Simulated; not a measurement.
# Σ5 (310) boundary in bcc Mo with Si (substitutional): structure and resistance, part 2 of 2

Aim: the relaxed structure and the specific resistance of the Σ5 (310) boundary in bcc Mo with Si (substitutional).

unnamed code; plane-wave DFT, PBE, PAW files; relaxation of a bicrystal slab with its lowest layers held; PAW set soft_1 (the session's first sound run).

So far. Step 2 (Relaxing the bicrystal): The largest force component on a free atom ends at 0.029 eV/Å, under the tolerance of 0.03, after 18 steps.

**3. Transmission across the boundary**

This step: plane-wave DFT, PBE, PAW files; ballistic transport by layer matching (Landauer), zero bias; boundary relaxed in a short slab, bulk layers laid on; PAW set soft_1.

System of this step: Σ5 (310) boundary in bcc Mo with Si (substitutional). The cell holds 44 atoms: 43 Mo and 1 Si. Its edges and angles: a = 5.219 Å, b = 3.147 Å, c = 50.874 Å, α = 90.0°, β = 90.0°, γ = 72.5°. It derives from Mo. Regions: lower grain, 18 atoms (18 Mo); boundary, 12 atoms (11 Mo and 1 Si); upper grain, 14 atoms (14 Mo). Vacuum lies along c.

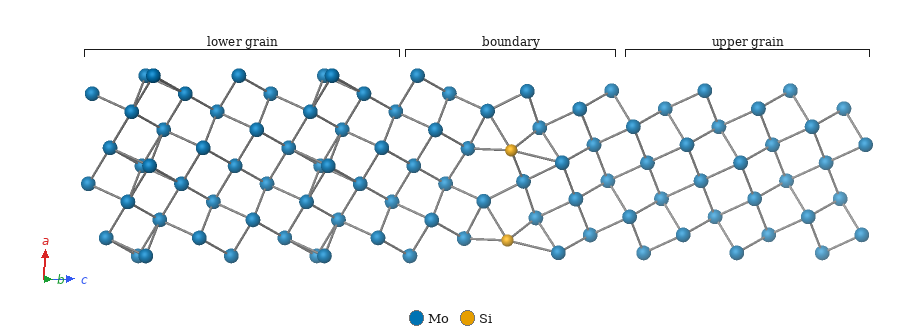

The cell of this step (molybdenum blue, silicon orange). 2×1×1 cells are drawn. Some periodic images of atoms are drawn too.

input.yaml

```yaml
crystal:
  lattice:
    - [5.2187091076, 0.0, 0.0]
    - [0.9488562014, 3.0005467684, 0.0]
    - [0.0, 0.0, 50.8743162]
  atoms:
    - { symbol: Mo, position: [-9.2000000002, -6.8999999999, 0.0786251354] }
    - { symbol: Mo, position: [-8.8000000002, -6.5999999999, 0.0981864554] }
    - { symbol: Mo, position: [-8.4000000001, -6.2999999999, 0.1177477754] }
    - { symbol: Mo, position: [-8.0000000001, -5.9999999999, 0.1373090955] }
    - { symbol: Mo, position: [-7.6000000001, -5.6999999999, 0.1568704155] }
    - { symbol: Mo, position: [-7.2000000001, -5.3999999999, 0.1764317355] }
    - { symbol: Mo, position: [-6.8000000001, -5.0999999999, 0.1959930555] }
    - { symbol: Mo, position: [-6.4000000001, -4.7999999999, 0.2155543755] }
    - { symbol: Mo, position: [-6.0000000001, -4.4999999999, 0.2351156955] }
    - { symbol: Mo, position: [-5.6000000001, -4.1999999999, 0.2546770155] }
    - { symbol: Mo, position: [-5.2000000001, -3.8999999999, 0.2742383356] }
    - { symbol: Mo, position: [-4.8000000001, -3.6, 0.2937996556] }
    - { symbol: Mo, position: [-4.4000000001, -3.3, 0.3133609756] }
    - { symbol: Mo, position: [-4.0, -3.0, 0.3329222956] }
    - { symbol: Mo, position: [-3.6, -2.7, 0.3524836156] }
    - { symbol: Mo, position: [-3.2, -2.4, 0.3720449356] }
    - { symbol: Mo, position: [-2.8, -2.1, 0.3916062556] }
    - { symbol: Mo, position: [-2.4, -1.8, 0.4111675757] }
    - { symbol: Mo, position: [1.0, 0.5, 0.4307288957] }
    - { symbol: Mo, position: [0.3982741153, 0.8008629423, 0.4503824957] }
    - { symbol: Mo, position: [0.8009861264, 0.0995069368, 0.4697848505] }
    - { symbol: Mo, position: [0.1928104447, 0.4035947776, 0.4901858142] }
    - { symbol: Mo, position: [0.6073555568, 0.6963222216, 0.5074166485] }
    - { symbol: Si, position: [0.1716896465, -0.0858448232, 0.5333360509] }
    - { symbol: Mo, position: [0.8268404061, 0.5865797969, 0.5509399439] }
    - { symbol: Mo, position: [0.4214126766, 0.2892936617, 0.5686877775] }
    - { symbol: Mo, position: [1.0346815933, -0.0173407967, 0.5890672896] }
    - { symbol: Mo, position: [0.6294122787, 0.6852938606, 0.6082982408] }
    - { symbol: Mo, position: [1.2322443526, 0.3838778237, 0.6281415408] }
    - { symbol: Mo, position: [0.833175367, 0.0834123165, 0.6475163844] }
    - { symbol: Mo, position: [-2.566824633, -2.2165876835, 0.6670777044] }
    - { symbol: Mo, position: [-2.966824633, -2.5165876835, 0.6866390244] }
    - { symbol: Mo, position: [-3.366824633, -2.8165876835, 0.7062003444] }
    - { symbol: Mo, position: [-3.766824633, -3.1165876835, 0.7257616644] }
    - { symbol: Mo, position: [-4.166824633, -3.4165876835, 0.7453229845] }
    - { symbol: Mo, position: [-4.566824633, -3.7165876835, 0.7648843045] }
    - { symbol: Mo, position: [-4.966824633, -4.0165876835, 0.7844456245] }
    - { symbol: Mo, position: [-5.366824633, -4.3165876835, 0.8040069445] }
    - { symbol: Mo, position: [-5.766824633, -4.6165876835, 0.8235682645] }
    - { symbol: Mo, position: [-6.1668246331, -4.9165876835, 0.8431295845] }
    - { symbol: Mo, position: [-6.5668246331, -5.2165876834, 0.8626909045] }
    - { symbol: Mo, position: [-6.9668246331, -5.5165876834, 0.8822522246] }
    - { symbol: Mo, position: [-7.3668246331, -5.8165876834, 0.9018135446] }
    - { symbol: Mo, position: [-7.7668246331, -6.1165876834, 0.9213748646] }
kpoints:
  mp_grid: { grid: [8, 8, 1] }
hamiltonian:
  xc: pbe
  pseudopotentials: { kind: paw, paw: { folder: soft_1 } }
scf:
  occupations: { method: fermi_dirac, width: 0.1 }
output:
  transmission:
    leads: [[10, 11], [35, 36]]
    kmesh: [20, 20]
    e_range: [-0.1, 0.1]
    de: 0.05
  write_potential: true
  write_density: true
  volumetric_format: npy
  elf: true
```

Command:

```sh
$ dft run input.yaml --threads 4 --pin off --max-ram 15360MiB --backend cpu --events-out ev --progress --plain --runs-dir out
```

Numbers of over 12 decimals in the logs are rounded to 6 here.

The log of the run:

```text
[...]
Crystal: 44 atoms, lattice volume = 796.640 Å³
Basis set: ecut = 420 eV, 15651 PW (Γ)
Bands: 364, of which v1, the nominal top of the filled ones, is band 303 counted from 1 (302 counted from 0)
Symmetry: 2 space group operations
[...]
k-points: 21 of 64 (time reversal used)
[...]
SCF iter   1: F=—  HF=-213770.129938 eV  |F-HF|=—  |Δ(HF+E_count)|=         —  Δρ=1.00e-1  dr2=6.23e2  ethr=3.10e-3  ⟨swp⟩=6.1  Hψ=26997  notcnv=0
[...]
SCF iter  12: F=-213738.810741 eV  HF=-213738.810741 eV  |F-HF|=2.63e-8  |Δ(HF+E_count)|=   1.40e-7  Δρ=1.76e-6  dr2=7.28e-8  ethr=1.65e-11  ⟨swp⟩=15.3  Hψ=24338  notcnv=0
SCF 1 converged in 12 iterations: F = -213738.810741 eV  dr2 = 7.28e-8
[...]
transmission: 666 of 6660 steps passed
transmission: 1334 of 6660 steps passed
[...]
transmission: 6660 of 6660 steps passed
WARN: The output density's exchange-correlation potential varies sharply where the density is thin. Do not read a vacuum level from v_tot or v_xc, or from such a field of the output density. On a cell that repeats whose density bears no net charge and no dipole along the vacuum's axis use v_es (v_loc + v_h of the components); under efield.dipole_correction with no amplitude use v_es + v_field, which holds any externa [...]
SCF converged after 12 iterations
Free energy (F): -213738.810741 eV
[...]
Internal energy: -213737.706738 eV  (E = F + TS)
E sigma→0 (E₀):  -213738.258739 eV
Entropy (-TS):   -1.104004 eV (-25.091 meV/atom)
Fermi energy:    17.449672 eV
[...]
--- Band table (eV; the first three rows and the last of 21) ---
  k-point 0: bands = [... 299 lower, 17.2109, 17.2566, 17.2918, 17.3118, 17.3614, 17.3750, 17.4306, 17.4447, ... 57 higher]
  k-point 1: bands = [... 299 lower, 16.9441, 17.0312, 17.1290, 17.1717, 17.2234, 17.3260, 17.3580, 17.4260, ... 57 higher]
  k-point 2: bands = [... 299 lower, 16.7576, 16.7830, 16.8289, 16.9850, 17.1894, 17.3453, 17.4319, 17.5294, ... 57 higher]
  k-point 20: bands = [... 299 lower, 17.3349, 17.4257, 17.4506, 17.4716, 17.5254, 17.6026, 17.6079, 17.6320, ... 57 higher]
--- Transmission ---
  basis      : 141 plane waves across, 60 finite elements along
  points     : 111, standing for a mesh of 20 x 20
  energies   : 5 from -0.100000 to 0.100000 eV about the Fermi level, 0.050000 eV apart; the leads are filled to 0.000000 eV, and channels, transmission and decay are at 0.000000 eV
  crystal 0  : Mo2, at the sites [10, 11], period 1.9903 Å, over 19.90 Å; its Hamiltonian steps by up to 3.8 meV
    offset         : up to 0.0000 Å between an atom of the period and one for which it stands
    channels       : 2.495000e0 a spin
    conductance    : none, the energies end too early or step too widely for 300 K: set another output.transmission.e_range or a lower de, or, where they end at an eighth of basis.ecutwfc, a higher one
    slowest decay  : 0.0222 /Å at (0.4500, 0.3000)
[...]
channels       : 2.485000e0 a spin
[...]
slowest decay  : 0.0240 /Å at (0.4500, 0.3000)
  junction   : crystal 0 to crystal 1, 14.45 to 38.42 Å
    transmission   : 1.030730e0 a spin
[...]
```

Run time: 18 min. Hardware: 4 threads of Arm Neoverse V1, shared host; peak memory 8.9 GiB; 67 min of CPU time.

Numbers from this step:

```yaml
free_energy: -213738.8107 eV
energy_at_zero_smearing: -213738.2587 eV
fermi_energy: 17.45 eV
cell_area: 15.66 Å²
transmission_per_spin_nearest_the_fermi_level: 1.031
open_channels_per_spin_nearest_the_fermi_level: 2.495
open_channels_per_spin_upper_lead: 2.485
step_of_the_lead_s_potential: 3.8 meV
step_of_the_upper_lead_s_potential: 10.8 meV
```

Per spin. The transmission, zone mean by energy, zero at the Fermi level:

```tsv
energy (eV)	transmission, zone mean
-0.1000	1.07
-0.0500	1.04
0.0000	1.03
0.0500	1.05
0.1000	1.08
```

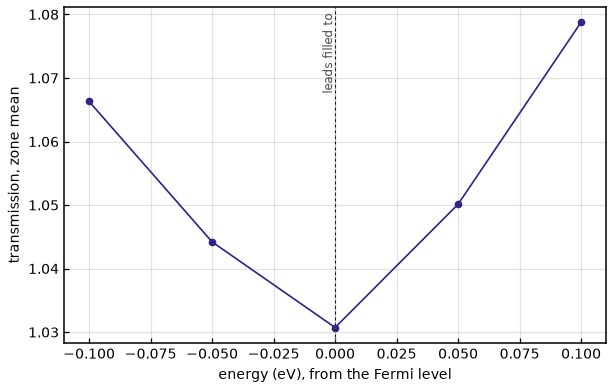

Transmission, zone mean against energy.

Per spin. Table of open channels, zone mean by energy, zero at the Fermi level:

```tsv
energy (eV)	lead	upper lead
-0.1000	2.52	2.52
-0.0500	2.52	2.50
0.0000	2.50	2.48
0.0500	2.58	2.58
0.1000	2.67	2.67
```

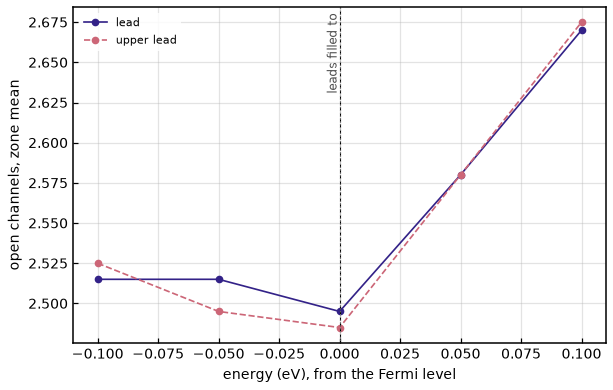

Open channels, zone mean, plotted against energy.

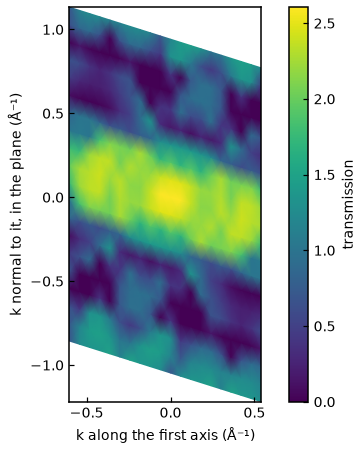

Transmission over k1 and k2. At 0.0000 eV from the Fermi level.

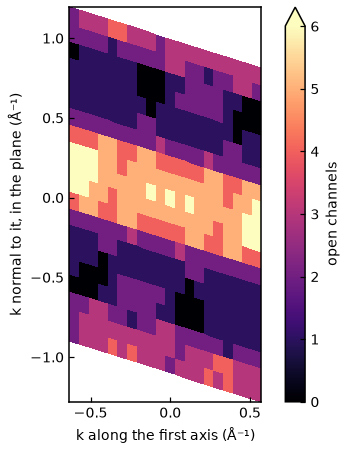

Open channels over k1 and k2. At 0.0000 eV from the Fermi level.

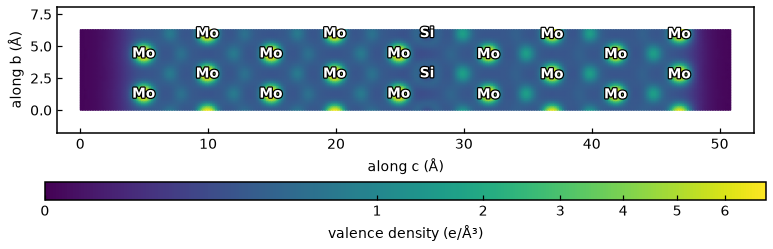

Valence density in the cb plane at fractional x = 0.193, with atoms of Mo and Si within 0.2 Å of it. It is the smooth field of the valence electrons, not physical close to the nuclei. The colour scale is stretched toward low values.

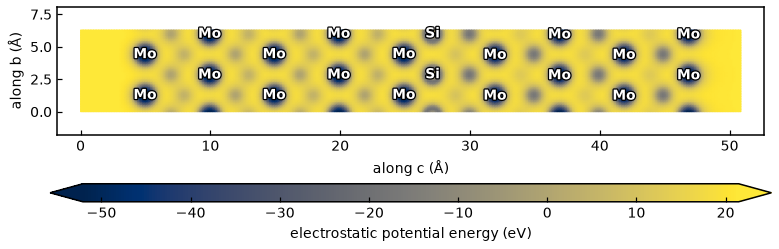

Electrostatic potential energy in the cb plane at fractional x = 0.193, with atoms of Mo and Si within 0.2 Å of it. With pseudopotentials it is smooth inside the atoms' cores, unlike the true potential.

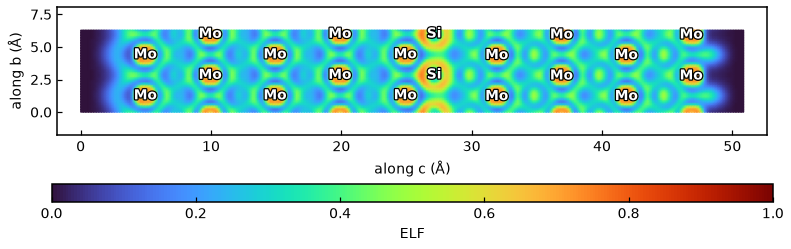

ELF in the cb plane at fractional x = 0.193, with atoms of Mo and Si within 0.2 Å of it. It is the smooth field of the valence electrons, not physical close to the nuclei.

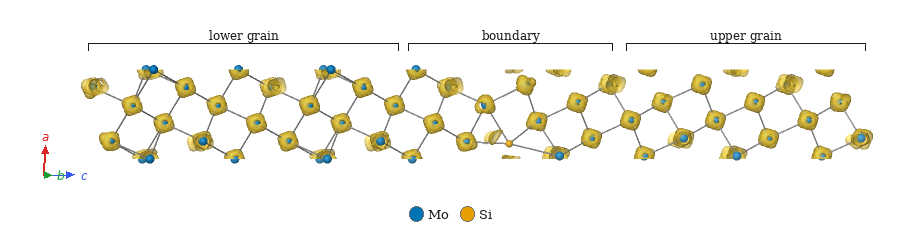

Surface of ELF = 0.71.

Over the solved energies the transmission per spin lies between 1.03 and 1.08, out of 2.56 channels of the lead on average (up to 2.67).

**4. Specific resistance**

This step: plane-wave DFT, PBE, PAW files; ballistic transport by layer matching (Landauer), zero bias; specific resistance of the boundary; PAW set soft_1.

Numbers from this step:

| Property | Result |
| --- | --- |
| area resistance | 1.126 fΩ m² |
| T over the leads' mean channel count | 0.4128 |

Averaged over the energies near the Fermi level, 41.3 % of the channels pass, which makes 1.13 fΩ m².

By hand, with T and the leads' channels N averaged over the energies near the Fermi level: RA = A (h/2e²)(1/T − ½[1/N₁ + 1/N₂]) = 15.66×10⁻²⁰ m² × 12 906 Ω × (1/1.054 − ½[1/2.555 + 1/2.552]) = 1.13 fΩ m².

**5. What came out**

* specific resistance of the boundary: 1.13 fΩ m²
* share of channels that pass: 0.413

The boundary has a specific resistance of 1.1 fΩ m². The boundary reflects 59 % of the channels; 1.1 fΩ m² is 11×10⁻¹² Ω·cm². That equals the resistance of 20 nm of bulk Mo at 300 K (measured 5.52 µΩ cm, CRC Handbook of Chemistry and Physics, 84th ed., 2003, Electrical Resistivity of Pure Metals). One Si in 15.7 Å² of boundary is a high coverage. In the relaxation the upper grain slid sideways by about 1.2 Å, so the result belongs to the position that it found, not to the starting one. Each plane of this narrow cell holds one atom, so the solute fills a whole plane. One starting structure was relaxed; another shift or atom count at the boundary may lie lower.

[Logs are printed without paths, hosts, clocks, repeated set-up lines and the standing remarks that a program may print on its own settings, such as how far it seeks lower states.]

[Hosts, paths, dates, database ids (printed as entryN), source tags and the programs' standing remarks are cut or masked in the printed files.]
